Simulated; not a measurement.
Run report: Zn$_{3}$O$_{2}$, single-point calculation

System: Zn$_{3}$O$_{2}$ (Pn-3m, 10 atoms in the cell).
Method: DFT, PBE, plane waves, PAW, no spin polarisation.

The structure was made by swapping elements on the sites of another compound; it need not be a known phase.

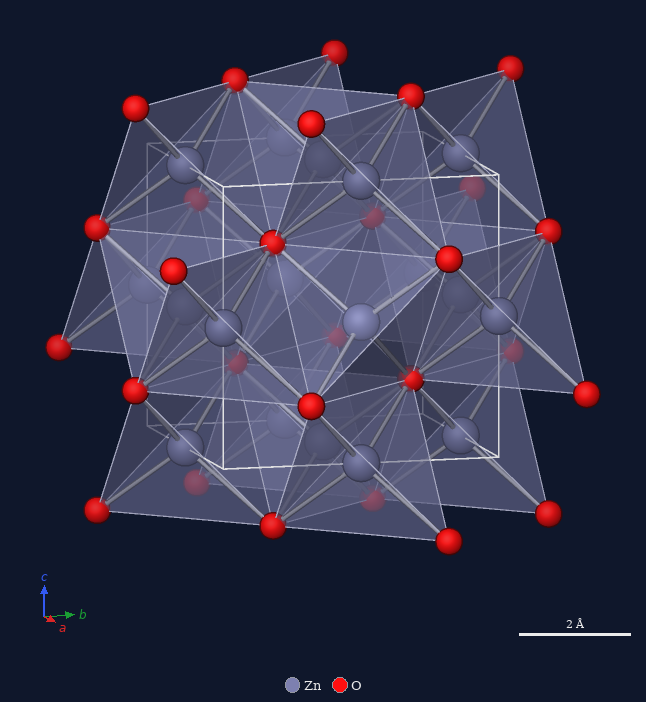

*The input geometry (polyhedral view of the cell of the calculation, seen slightly off an axis; polyhedra are completed across the faces of the cell).*

The input
```yaml
crystal:
  lattice:
    - [5.1810407666, 0.0, 0.0]
    - [0.0, 5.1810407666, 0.0]
    - [0.0, 0.0, 5.1810407666]
  atoms:
    - { symbol: Zn, position: [0.0, 0.5, 0.5] }
    - { symbol: Zn, position: [0.0, 0.5, 0.0] }
    - { symbol: Zn, position: [0.5, 0.0, 0.5] }
    - { symbol: Zn, position: [0.0, 0.0, 0.5] }
    - { symbol: Zn, position: [0.5, 0.0, 0.0] }
    - { symbol: Zn, position: [0.5, 0.5, 0.0] }
    - { symbol: O, position: [0.25, 0.25, 0.25] }
    - { symbol: O, position: [0.25, 0.75, 0.75] }
    - { symbol: O, position: [0.75, 0.75, 0.25] }
    - { symbol: O, position: [0.75, 0.25, 0.75] }
basis:
  ecutwfc: "400 eV"
kpoints:
  mp_grid: { grid: [8, 8, 8] }
hamiltonian:
  xc: pbe
  pseudopotentials: { kind: paw, source: dft }
scf:
  occupations: { method: gaussian, width: 0.1 }
  initial_density: { chi_scale: 0.1 }
output:
  forces: true
  eigenvalues: true
  stress: true
```

Launch command:
```bash
dft run input.yaml --threads 1 --pin off --max-ram 2560MiB --backend cpu --events-out ev --progress --plain --runs-dir out
```

Log
```
Warning: basis.ecutwfc = 400 eV is below the records' recommended 930 eV, and the density's cutoff is lower with it unless basis.ecutrho_ratio is high enough to keep the records' density cutoff: compare with a run at a higher cutoff
Engine: dft, x86_64-unknown-linux-gnu
Pseudopotentials: kind: paw
Pseudopotential: Zn, paw, valence charge 20, recommended cutoff 660 eV (normal), Zn.paw
Pseudopotential: O, paw, valence charge 6, recommended cutoff 930 eV (normal), O.paw
Functional definition: PBE
  parameter kappa = 0.804
  parameter beta = 0.06672455060314922
  exchange = pbe_x(kappa = kappa, mu = beta*pi^2/3)
  correlation = pbe_c(beta = beta)
Crystal: 10 atoms, lattice volume = 139.076 Å³
Basis set: ecut = 400 eV, 2517 PW (Γ), exchange–correlation on 80×80×80 points (8 copies of the dense FFT grid, shifted against one another)
Bands: 87, of which v1, the nominal top of the filled ones, is band 72 counted from 1 (71 counted from 0)
Symmetry: 48 space group operations
Space group: Pn-3m (ITA 224), of the structure as read, at distance tolerance 5.2e-5 Å
k-points: 35 of 512
Non-local potential: Zn, projectors of the file, l = 0: 3, l = 1: 3, l = 2: 3, l = 3: 1
Non-local potential: O, projectors of the file, l = 0: 2, l = 1: 2, l = 2: 1
PAW form: soft (Blöchl's): semilocal exchange-correlation on the pseudo side does not see the compensation charge
PAW one-centre angular grid: Zn, 590 points (default); XC on 64 Gauss nodes
PAW one-centre angular grid: O, 110 points (default); XC on 64 Gauss nodes
Initial density: superposition of atomic densities (chi_scale 0.1, normalization cell, long waves kept (reshape's long-wave potential 0.02 eV rms))
Initial wavefunctions: pseudopotential atomic-orbital guess
Functional: x = pbe(κ = 0.804, μ = 0.2195149727645171), c = pbe(β = 0.06672455060314922)
SCF iter   1: F=—  HF=-47149.984871 eV  |F-HF|=—  |Δ(HF+E_count)|=         —  Δρ=1.56e-1  dr2=2.44e1  ethr=3.10e-3  ⟨swp⟩=5.0  Hψ=9784  notcnv=0  defer=31
preconditioner: auto → LDOS  [metal: Δε(μ)=0.010 eV  Ē_g=13.396 eV  σ=0.100 eV  W_gap=0.05  n_scr=56 (ndim 8)  ℏωp=30.9 eV  f_vac=0.115  D(μ)=3.63/eV (n_scr^D=26)  β→1.0]
SCF iter   2: F=—  HF=-47146.380424 eV  |F-HF|=—  |Δ(HF+E_count)|=    3.60e0  Δρ=1.04e-1  dr2=6.97e0  ethr=3.10e-3  ⟨swp⟩=3.0  Hψ=6536  notcnv=0  defer=278
preconditioner: auto → Kerker (q_TF=auto, 2.744 Å⁻¹)  [metal: Δε(μ)=0.083 eV  Ē_g=11.645 eV  σ=0.100 eV  W_gap=0.42  n_scr=56 (ndim 8)  ℏωp=30.9 eV  f_vac=0.134  D(μ)=1.10/eV (n_scr^D=0)  β→0.5]
SCF iter   3: F=—  HF=-47144.458656 eV  |F-HF|=—  |Δ(HF+E_count)|=    1.92e0  Δρ=2.73e-2  dr2=5.09e-1  ethr=3.10e-3  ⟨swp⟩=2.0  Hψ=6298  notcnv=0  defer=281
SCF iter   4: F=—  HF=-47144.308138 eV  |F-HF|=—  |Δ(HF+E_count)|=   1.51e-1  Δρ=7.15e-3  dr2=4.68e-2  ethr=3.54e-4  ⟨swp⟩=2.0  Hψ=5321  notcnv=0  defer=279
SCF iter   5: F=—  HF=-47144.310129 eV  |F-HF|=—  |Δ(HF+E_count)|=   1.99e-3  Δρ=1.70e-3  dr2=6.47e-3  ethr=3.25e-5  ⟨swp⟩=2.0  Hψ=4430  notcnv=0  defer=279
SCF iter   6: F=—  HF=-47144.310362 eV  |F-HF|=—  |Δ(HF+E_count)|=   2.33e-4  Δρ=7.21e-4  dr2=1.09e-3  ethr=4.49e-6  ⟨swp⟩=2.2  Hψ=3453  notcnv=0  defer=279
SCF iter   7: F=—  HF=-47144.310567 eV  |F-HF|=—  |Δ(HF+E_count)|=   2.06e-4  Δρ=5.75e-4  dr2=3.70e-4  ethr=7.56e-7  ⟨swp⟩=2.0  Hψ=4447  notcnv=0  defer=279
SCF iter   8: F=—  HF=-47144.310777 eV  |F-HF|=—  |Δ(HF+E_count)|=   2.10e-4  Δρ=1.27e-4  dr2=1.71e-5  ethr=2.57e-7  ⟨swp⟩=2.0  Hψ=4315  notcnv=0  defer=279
SCF iter   9: F=—  HF=-47144.310635 eV  |F-HF|=—  |Δ(HF+E_count)|=   1.42e-4  Δρ=2.49e-5  dr2=7.61e-7  ethr=1.18e-8  ⟨swp⟩=2.0  Hψ=4440  notcnv=0  defer=279
SCF iter  10: F=-47144.310637 eV  HF=-47144.310637 eV  |F-HF|=5.14e-8  |Δ(HF+E_count)|=   1.55e-6  Δρ=5.85e-6  dr2=2.70e-8  ethr=6.94e-11  ⟨swp⟩=10.0  Hψ=13457  notcnv=0
SCF 1 converged in 10 iterations: F = -47144.310637 eV  dr2 = 2.70e-8
  greatest PAW one-centre occupation: 1.001 electrons in one spin orbital (limit 2), on the Zn atom at site 4 (counted from 0), in its partial waves of l = 0
```

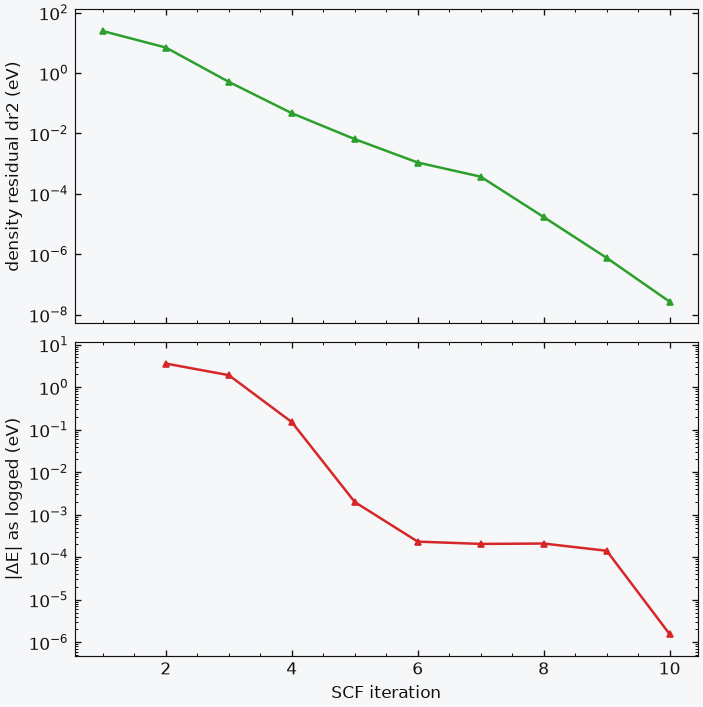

*Convergence of the self-consistent field: density residual dr2 and size of the energy change against the SCF iteration.*

The residual falls at every step.

```
SCF converged after 10 iterations
Free energy (F): -47144.310637 eV
Harris-Foulkes:  -47144.310637 eV  (|F-HF|=5.14e-8)
Internal energy: -47144.304430 eV  (E = F + TS)
E sigma→0 (E₀):  -47144.307533 eV
Entropy (-TS):   -0.006207 eV (-0.621 meV/atom)
Fermi energy:    10.424436 eV
--- Per-component energies (eV) ---
  E_band       = -3676.643082
  E_kinetic    = 4253.307972
  E_local      = -42708.018906  (includes V_loc(G=0)·N_el)
  E_nonlocal   = 6018.997937
  E_hartree    = 16544.986947
  E_xc         = -1222.547717
  E_vxc        = -1582.792487  (∫ρ·V_xc dr)
  E_paw        = -10845.905126  (= ΣΔE_a)
  E_vpaw       = -2748.085469  (= ΣTr[D̂ρ^β])
  E_aug_tail   = 0.002123  (compensation charges beyond the density's cutoff)
  E_ewald      = -19185.127659
  E_smearing   = -0.006207  (= −TS)
  E_closure    = -0.000000  (closes the sum)
  Σ components = -47144.310637   (vs F -47144.310637, Δ=0.00e0)
--- Forces (eV/Å), atoms counted from 1 ---
  atom   1  Zn     0.00000000    -0.00000000    -0.00000000
  atom   2  Zn     0.00000000     0.00000000    -0.00000000
  atom   3  Zn     0.00000000     0.00000000    -0.00000000
  atom   4  Zn     0.00000000    -0.00000000     0.00000000
  atom   5  Zn    -0.00000000    -0.00000000    -0.00000000
  atom   6  Zn     0.00000000    -0.00000000    -0.00000000
  atom   7  O      0.00000000    -0.00000000     0.00000000
  atom   8  O      0.00000000    -0.00000000    -0.00000000
  atom   9  O      0.00000000     0.00000000    -0.00000000
  atom  10  O      0.00000000    -0.00000000     0.00000000
  max |Σ_I F_I| component: 2.31e-17 eV/Å
--- Stress (GPa, compression-positive) ---
       -1.405348       0.000000       0.000000
        0.000000      -1.405348       0.000000
        0.000000       0.000000      -1.405348
  P = ⅓ Tr σ = -1.4053 GPa (-14.053 kbar)
--- Band table (eV; the first three rows and the last of 35) ---
  k-point 0: bands = ["-116.3291", "-116.3291", "-116.3203", "-116.3203", "-116.3140", "-116.2915", "-70.5510", "-70.5510", "-70.5510", "-70.5409", "-70.5409", "-70.5409", "-70.5062", "-70.5062", "-70.5062", "-70.4979", "-70.4979", "-70.4979", "-70.4588", "-70.4588", "-70.4588", "-70.4512", "-70.4512", "-70.4512", "-9.3638", "-8.9379", "-8.9379", "-8.9379", "1.3241", "1.3241", "1.9192", "1.9192", "1.9192", "2.0657", "2.0949", "2.0949", "2.4508", "2.5029", "2.5576", "2.5576", "2.5576", "2.5859", "2.5859", "2.5859", "2.9248", "2.9248", "2.9248", "3.0918", "3.0918", "3.0918", "3.1063", "3.1063", "3.1357", "3.1357", "3.1513", "3.1513", "3.1513", "3.4673", "4.2569", "4.2569", "5.1989", "5.1989", "5.1989", "5.6573", "5.9829", "6.1404", "6.1404", "6.1404", "7.4751", "7.4751", "7.4751", "10.6640", "10.6640", "10.6640", "12.6085", "12.6085", "13.2589", "13.2589", "15.7795", "16.2565", "16.2565", "16.2565", "17.1410", "17.1410", "17.1410", "17.6401", "18.6901"]
  k-point 1: bands = ["-116.3325", "-116.3292", "-116.3180", "-116.3125", "-116.3094", "-116.3001", "-70.5509", "-70.5509", "-70.5487", "-70.5381", "-70.5356", "-70.5356", "-70.5147", "-70.5053", "-70.5053", "-70.5038", "-70.5002", "-70.5002", "-70.4615", "-70.4580", "-70.4580", "-70.4512", "-70.4505", "-70.4505", "-9.3477", "-8.9541", "-8.9377", "-8.9377", "1.3402", "1.3763", "1.8785", "1.9394", "1.9394", "2.0699", "2.0826", "2.1077", "2.4541", "2.4827", "2.4827", "2.5231", "2.5648", "2.5911", "2.6752", "2.6752", "2.9130", "2.9244", "2.9244", "3.0772", "3.0867", "3.0867", "3.1026", "3.1137", "3.1183", "3.1183", "3.1241", "3.1337", "3.1507", "3.4244", "4.2694", "4.2733", "5.1181", "5.1955", "5.1955", "5.4771", "5.9888", "6.1368", "6.1368", "6.2098", "7.4156", "7.4156", "7.5774", "10.5535", "10.8745", "10.8745", "12.6565", "12.6878", "13.2396", "13.4065", "15.6987", "16.0306", "16.0306", "16.5182", "17.0545", "17.0545", "17.0995", "17.3524", "18.6460"]
  k-point 2: bands = ["-116.3325", "-116.3194", "-116.3183", "-116.3128", "-116.3116", "-116.3036", "-70.5487", "-70.5487", "-70.5421", "-70.5350", "-70.5350", "-70.5277", "-70.5154", "-70.5106", "-70.5070", "-70.5070", "-70.5024", "-70.5024", "-70.4616", "-70.4567", "-70.4567", "-70.4518", "-70.4511", "-70.4511", "-9.3018", "-9.0005", "-8.9372", "-8.9372", "1.3901", "1.5467", "1.7834", "2.0035", "2.0035", "2.0342", "2.1294", "2.2000", "2.3964", "2.3964", "2.4459", "2.5469", "2.5978", "2.6020", "2.7858", "2.7858", "2.8620", "2.8620", "2.9171", "3.0275", "3.0543", "3.0628", "3.0628", "3.0823", "3.0823", "3.0957", "3.1344", "3.1357", "3.1428", "3.3122", "4.3050", "4.3255", "4.9125", "5.1467", "5.1467", "5.1701", "5.9966", "6.1921", "6.1921", "6.2241", "7.2546", "7.2546", "8.0171", "10.2195", "11.4425", "11.4425", "12.7719", "12.9129", "13.2070", "13.7145", "15.3794", "15.3794", "15.5459", "16.8882", "16.8882", "16.9360", "17.0601", "17.2730", "18.5565"]
  k-point 34: bands = ["-116.3163", "-116.3163", "-116.3163", "-116.3161", "-116.3161", "-116.3161", "-70.5305", "-70.5305", "-70.5305", "-70.5302", "-70.5302", "-70.5302", "-70.5124", "-70.5124", "-70.5124", "-70.5123", "-70.5123", "-70.5123", "-70.4722", "-70.4717", "-70.4480", "-70.4480", "-70.4480", "-70.4480", "-9.0541", "-9.0541", "-9.0541", "-8.9817", "2.1300", "2.1300", "2.1300", "2.2332", "2.2332", "2.2332", "2.2676", "2.2676", "2.5819", "2.5945", "2.5945", "2.5945", "2.6068", "2.6068", "2.6068", "2.7611", "2.7611", "2.7611", "2.7648", "2.7648", "2.8207", "2.8207", "2.8207", "2.8628", "2.8628", "2.8628", "3.0233", "3.0233", "3.0233", "3.0441", "3.1113", "3.1113", "3.1113", "4.9203", "6.6416", "6.6416", "6.7542", "6.7542", "6.7542", "7.2924", "7.2924", "7.2924", "8.6236", "8.6236", "8.6236", "12.5592", "12.5592", "12.5592", "13.4974", "13.9443", "16.1259", "16.1259", "16.1259", "16.8803", "16.8803", "19.2825", "19.2825", "19.2825", "19.7018"]
```

Results in brief

```json
{"quantity": "outcome", "value": "converged"}
{"quantity": "space group (tolerance 0.01 Å)", "value": "Pn-3m (224)"}
{"quantity": "electrons treated", "value": "144"}
{"quantity": "free energy", "value": "−47144.3106 eV"}
{"quantity": "Fermi energy", "value": "10.424 eV"}
{"quantity": "gap on the k-point mesh", "value": "none (metallic)"}
{"quantity": "pressure", "value": "−1.41 GPa"}
{"quantity": "largest force (length of the vector)", "value": "under 0.001 eV/Å"}
{"quantity": "hardware", "value": "1 thread of Intel Xeon (Granite Rapids), 192 GiB of memory available, shared host"}
{"quantity": "wall time", "value": "13 s"}
{"quantity": "peak memory", "value": "0.59 GiB"}
```

Settings chosen away from the usual ones: hamiltonian.pseudopotentials set to {"kind": "paw", "source": "dft"}; basis.ecutwfc set to 400 eV (from 420); scf.initial_density.chi_scale set to 0.1. These settings are looser than, or depart from, a standard set-up, so the numbers are not reference values for this system. Warnings of the run: the cutoff is below the recommended one.
